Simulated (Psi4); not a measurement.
**Molecular dynamics, with input and output: SiH$_{3}$Cl (part 1 of 2)**

The run: molecular dynamics of SiH$_{3}$Cl, SMILES [SiH3]Cl. Method and program: B3LYP/6-31G, RKS (Psi4 1.11).

The geometry comes from this level: PBE0-D4/def2-TZVP.

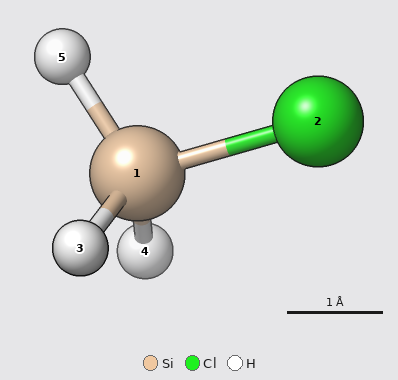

**Figure 1.** The input geometry (ball-and-stick view, seen at a tilt; atoms are numbered from 1 in the order of the input). Bond lengths as drawn: Cl–Si 2.05 Å and H–Si 1.48 Å.

**Input file (run_ase.py)**
```python
import numpy as np
from ase.calculators.psi4 import Psi4
from ase.io import read
from ase import units
from ase.md.velocitydistribution import MaxwellBoltzmannDistribution, Stationary
from ase.md.verlet import VelocityVerlet

atoms = read('clh3si.xyz')
calc = Psi4(atoms=atoms, method='b3lyp', basis='6-31G', memory='1600MB', num_threads=1, charge=0, multiplicity=1, label='psi4-calc')
atoms.calc = calc

MaxwellBoltzmannDistribution(atoms, temperature_K=100.0, rng=np.random.default_rng(199))
Stationary(atoms)
dyn = VelocityVerlet(atoms, 0.5 * units.fs)
def show():
    ep, ek = atoms.get_potential_energy(), atoms.get_kinetic_energy()
    print(f'step {dyn.nsteps:3d}  Epot {ep:14.6f}  Ekin {ek:9.6f}  Etot {ep + ek:14.6f} eV  T {atoms.get_temperature():7.1f} K')
dyn.attach(show)
dyn.run(40)
```

**File clh3si.xyz**
```
5
ClH3Si
Si    -0.112000     0.018600    -0.030900
Cl     1.838300    -0.513500     0.329900
H     -0.950900    -0.488300     1.079100
H     -0.534700    -0.585700    -1.314900
H     -0.190800     1.495400    -0.104700
```

Run on 1 thread of AMD EPYC (Zen 5), 32 GiB of memory available, shared host.

Run as:
```bash
python run_ase.py
```

**Output**
```
gradient() will perform analytic gradient computation.

   => Loading Basis Set <=

    Name: 6-31G
    Role: ORBITAL
    Keyword: BASIS

         ---------------------------------------------------------
                                   SCF
                              RKS Reference
                        1 Threads,   1525 MiB Core
         ---------------------------------------------------------

  ==> Geometry <==

    Molecular point group: c1
    Full point group: C1

    Geometry (in Angstrom), charge = 0, multiplicity = 1:

       Center              X                  Y                   Z               Mass
    ------------   -----------------  -----------------  -----------------  -----------------
         SI          -1.108744022954     0.315447577098    -0.225806526510    27.976926534650
         CL           1.018626560704    -0.290733912254     0.209329043726    34.968852682000
         H           -1.948218379352    -0.121967727196     0.922768203394     1.007825032230
         H           -1.423308499740    -0.389561197871    -1.509657660145     1.007825032230
         H           -1.193702120162     1.842491755285    -0.407949783042     1.007825032230

  Running in c1 symmetry.

  Rotational constants: A =      2.68774  B =      0.18640  C =      0.18633 [cm^-1]
  Rotational constants: A =  80576.49757  B =   5588.27545  C =   5586.04979 [MHz]
  Nuclear repulsion =   80.057751046024464

  Charge       = 0
  Multiplicity = 1
  Electrons    = 34
  Nalpha       = 17
  Nbeta        = 17

  ==> Algorithm <==

  SCF Algorithm Type is DF.
  DIIS enabled.
  MOM disabled.
  Fractional occupation disabled.
  Guess Type is SAD.
  Energy threshold   = 1.00e-08
  Density threshold  = 1.00e-08
  Integral threshold = 1.00e-12

  ==> Primary Basis <==

  Basis Set: 6-31G
    Blend: 6-31G
    Number of shells: 20
    Number of basis functions: 32
    Number of Cartesian functions: 32
    Spherical Harmonics?: false
    Max angular momentum: 1

  ==> DFT Potential <==

   => LibXC <=

    Version 7.1.2

   => Composite Functional: B3LYP <=

    B3LYP Hyb-GGA Exchange-Correlation Functional

    Deriv               =              1
    GGA                 =           TRUE
    Meta                =          FALSE

    Exchange Hybrid     =           TRUE
    MP2 Hybrid          =          FALSE

   => Exchange Functionals <=

    0.0800   Slater exchange
    0.7200         Becke 88

   => Exact (HF) Exchange <=

    0.2000               HF

   => Correlation Functionals <=

    0.1900   Vosko, Wilk & Nusair (VWN5_RPA)
    0.8100   Lee, Yang & Parr

   => LibXC Density Thresholds  <==

    XC_HYB_GGA_XC_B3LYP:  1.00E-15

   => Molecular Quadrature <=

    Radial Scheme          =       TREUTLER
    Pruning Scheme         =           NONE
    Nuclear Scheme         =       TREUTLER

    Blocking Scheme        =         OCTREE
    BS radius alpha        =              1
    Pruning alpha          =              1
    Radial Points          =             75
    Spherical Points       =            302
    Total Points           =         108373
    Total Blocks           =            878
    Max Points             =            256
    Max Functions          =             32
    Weights Tolerance      =       1.00E-15

   => Loading Basis Set <=

    Name: (6-31G AUX)
    Role: JKFIT
    Keyword: DF_BASIS_SCF

  ==> Integral Setup <==

  DFHelper Memory: AOs need 0.004 GiB; user supplied 1.035 GiB.
  SCF_SUBTYPE=INCORE selected. In-core MEM_DF algorithm will be used.
  Using in-core AOs.

  ==> MemDFJK: Density-Fitted J/K Matrices <==

    J tasked:                   Yes
    K tasked:                   Yes
    wK tasked:                   No
    Memory [MiB]:              1059
    Algorithm:                 Core
    Schwarz Cutoff:           1E-12
    Mask sparsity (%):       0.9766
    Fitting Condition:        1E-10

   => Auxiliary Basis Set <=

  Basis Set: (6-31G AUX)
    Blend: CC-PVDZ-JKFIT
    Number of shells: 99
    Number of basis functions: 335
    Number of Cartesian functions: 335
    Spherical Harmonics?: false
    Max angular momentum: 3

  Cached 100.0% of DFT collocation blocks in 0.083 [GiB].

  Minimum eigenvalue in the overlap matrix is 2.0833708443E-02.
  Reciprocal condition number of the overlap matrix is 5.7401922948E-03.
    Using symmetric orthogonalization.

  ==> Pre-Iterations <==

  SCF Guess: Superposition of Atomic Densities via on-the-fly atomic UHF (no occupation information).

   -------------------------
    Irrep   Nso     Nmo
   -------------------------
     A         32      32
   -------------------------
    Total      32      32
   -------------------------

  ==> Iterations <==

                           Total Energy        Delta E     RMS |[F,P]|

   @DF-RKS iter SAD:  -751.10067152803242   -7.51101e+02   0.00000e+00
   @DF-RKS iter   1:  -751.44428994012287   -3.43618e-01   6.16793e-03 DIIS/ADIIS
   @DF-RKS iter   2:  -751.44295856872031    1.33137e-03   6.53444e-03 DIIS/ADIIS
   @DF-RKS iter   3:  -751.47110755358767   -2.81490e-02   8.21301e-04 DIIS/ADIIS
   @DF-RKS iter   4:  -751.47169557469181   -5.88021e-04   1.75569e-04 DIIS/ADIIS
   @DF-RKS iter   5:  -751.47172272770490   -2.71530e-05   1.88544e-05 DIIS
   @DF-RKS iter   6:  -751.47172303843433   -3.10729e-07   1.23700e-06 DIIS
   @DF-RKS iter   7:  -751.47172303989385   -1.45951e-09   1.76460e-07 DIIS
   @DF-RKS iter   8:  -751.47172303992386   -3.00133e-11   2.40899e-08 DIIS
   @DF-RKS iter   9:  -751.47172303992409   -2.27374e-13   1.10885e-09 DIIS
  Energy and wave function converged.

  ==> Post-Iterations <==

   Electrons on quadrature grid:
      Ntotal   =   33.9999998112 ; deviation = -1.888e-07

    Orbital Energies [Eh]
    ---------------------

    Doubly Occupied:

       1A   -101.512700     2A    -66.191420     3A     -9.444993
       4A     -7.207256     5A     -7.198388     6A     -7.198273
       7A     -5.355548     8A     -3.715321     9A     -3.711753
      10A     -3.711708    11A     -0.807065    12A     -0.573681
      13A     -0.401358    14A     -0.392887    15A     -0.374056
      16A     -0.307627    17A     -0.306751

    Virtual:

      18A     -0.051102    19A      0.046412    20A      0.052040
      21A      0.057965    22A      0.175332    23A      0.196763
      24A      0.198104    25A      0.225993    26A      0.451158
      27A      0.486320    28A      0.489954    29A      0.652536
      30A      0.934607    31A      0.937914    32A      0.943490

    Final Occupation by Irrep:
              A
    DOCC [    17 ]
    NA   [    17 ]
    NB   [    17 ]

  @DF-RKS Final Energy:  -751.47172303992409

   => Energetics <=

    Nuclear Repulsion Energy =             80.0577510460244639
    One-Electron Energy =               -1197.4318386414558972
    Two-Electron Energy =                 406.3860464294246526
    DFT Exchange-Correlation Energy =     -40.4836818739174120
    Empirical Dispersion Energy =           0.0000000000000000
    VV10 Nonlocal Energy =                  0.0000000000000000
    Total Energy =                       -751.4717230399240862

Computation Completed

Properties will be evaluated at   0.000000,   0.000000,   0.000000 [a0]

Properties computed using the SCF density matrix

 Multipole Moments:

 ------------------------------------------------------------------------------------
     Multipole            Electronic (a.u.)      Nuclear  (a.u.)        Total (a.u.)
 ------------------------------------------------------------------------------------

 L = 1.  Multiply by 2.5417464519 to convert [e a0] to [Debye]
 Dipole X            :          4.0594485           -5.2364194           -1.1769709
 Dipole Y            :         -1.2114260            1.5207616            0.3093356
 Dipole Z            :          0.9109315           -1.1291810           -0.2182495
 Magnitude           :                                                    1.2363583

 ------------------------------------------------------------------------------------

	total time  =          1 seconds =       0.02 minutes

         ------------------------------------------------------------
                                   SCF GRAD
         ------------------------------------------------------------

  ==> Geometry <==

    Molecular point group: c1
    Full point group: C1

    Geometry (in Angstrom), charge = 0, multiplicity = 1:

       Center              X                  Y                   Z               Mass
    ------------   -----------------  -----------------  -----------------  -----------------
         SI          -1.108744022954     0.315447577098    -0.225806526510    27.976926534650
         CL           1.018626560704    -0.290733912254     0.209329043726    34.968852682000
         H           -1.948218379352    -0.121967727196     0.922768203394     1.007825032230
         H           -1.423308499740    -0.389561197871    -1.509657660145     1.007825032230
         H           -1.193702120162     1.842491755285    -0.407949783042     1.007825032230

  Nuclear repulsion =   80.057751046024464

  ==> Basis Set <==

  Basis Set: 6-31G
    Blend: 6-31G
    Number of shells: 20
    Number of basis functions: 32
    Number of Cartesian functions: 32
    Spherical Harmonics?: false
    Max angular momentum: 1

  ==> DFJKGrad: Density-Fitted SCF Gradients <==

    Gradient:                    1
    J tasked:                  Yes
    K tasked:                  Yes
    wK tasked:                  No
    Integrals threads:           1
    Memory [MiB]:             1144
    Schwarz Cutoff:          1E-12
    Fitting Condition:       1E-10

   => Auxiliary Basis Set <=

  Basis Set: (6-31G AUX)
    Blend: CC-PVDZ-JKFIT
    Number of shells: 99
    Number of basis functions: 335
    Number of Cartesian functions: 335
    Spherical Harmonics?: false
    Max angular momentum: 3

  ==> DFT Potential <==

   => LibXC <=

    Version 7.1.2

   => Composite Functional: B3LYP <=

    B3LYP Hyb-GGA Exchange-Correlation Functional

    Deriv               =              1
    GGA                 =           TRUE
    Meta                =          FALSE

    Exchange Hybrid     =           TRUE
    MP2 Hybrid          =          FALSE

   => Exchange Functionals <=

    0.0800   Slater exchange
    0.7200         Becke 88

   => Exact (HF) Exchange <=

    0.2000               HF

   => Correlation Functionals <=

    0.1900   Vosko, Wilk & Nusair (VWN5_RPA)
    0.8100   Lee, Yang & Parr

   => LibXC Density Thresholds  <==

    XC_HYB_GGA_XC_B3LYP:  1.00E-15

   => Molecular Quadrature <=

    Radial Scheme          =       TREUTLER
    Pruning Scheme         =           NONE
    Nuclear Scheme         =       TREUTLER

    Blocking Scheme        =         OCTREE
    BS radius alpha        =              1
    Pruning alpha          =              1
    Radial Points          =             75
    Spherical Points       =            302
    Total Points           =         108373
    Total Blocks           =            878
    Max Points             =            256
    Max Functions          =             32
    Weights Tolerance      =       1.00E-15

  -Total Gradient:
     Atom            X                  Y                   Z
    ------   -----------------  -----------------  -----------------
       1       -0.011580078271    -0.009636238264     0.004365862456
       2        0.011270081285    -0.005060803060     0.000885648758
       3        0.000882289741     0.001566854734    -0.001081695470
       4        0.002206075863    -0.000638968022    -0.001947192339
       5       -0.002796833824     0.013767900132    -0.002222026045

	total time  =          0 seconds =       0.00 minutes
```

**Standard output**
```
step   0  Epot  -20448.457716  Ekin  0.073401  Etot  -20448.384315 eV  T   113.6 K
step   1  Epot  -20448.457351  Ekin  0.073045  Etot  -20448.384306 eV  T   113.0 K
step   2  Epot  -20448.456132  Ekin  0.071842  Etot  -20448.384290 eV  T   111.2 K
step   3  Epot  -20448.454310  Ekin  0.070047  Etot  -20448.384264 eV  T   108.4 K
step   4  Epot  -20448.452314  Ekin  0.068082  Etot  -20448.384232 eV  T   105.3 K
step   5  Epot  -20448.450644  Ekin  0.066442  Etot  -20448.384202 eV  T   102.8 K
step   6  Epot  -20448.449778  Ekin  0.065600  Etot  -20448.384178 eV  T   101.5 K
step   7  Epot  -20448.450102  Ekin  0.065940  Etot  -20448.384163 eV  T   102.0 K
step   8  Epot  -20448.451867  Ekin  0.067711  Etot  -20448.384156 eV  T   104.8 K
step   9  Epot  -20448.455172  Ekin  0.071014  Etot  -20448.384158 eV  T   109.9 K
step  10  Epot  -20448.459977  Ekin  0.075810  Etot  -20448.384167 eV  T   117.3 K
step  11  Epot  -20448.466117  Ekin  0.081937  Etot  -20448.384181 eV  T   126.8 K
step  12  Epot  -20448.473329  Ekin  0.089131  Etot  -20448.384198 eV  T   137.9 K
step  13  Epot  -20448.481275  Ekin  0.097058  Etot  -20448.384217 eV  T   150.2 K
step  14  Epot  -20448.489572  Ekin  0.105337  Etot  -20448.384236 eV  T   163.0 K
step  15  Epot  -20448.497830  Ekin  0.113577  Etot  -20448.384253 eV  T   175.7 K
step  16  Epot  -20448.505691  Ekin  0.121425  Etot  -20448.384266 eV  T   187.9 K
step  17  Epot  -20448.512885  Ekin  0.128613  Etot  -20448.384272 eV  T   199.0 K
```
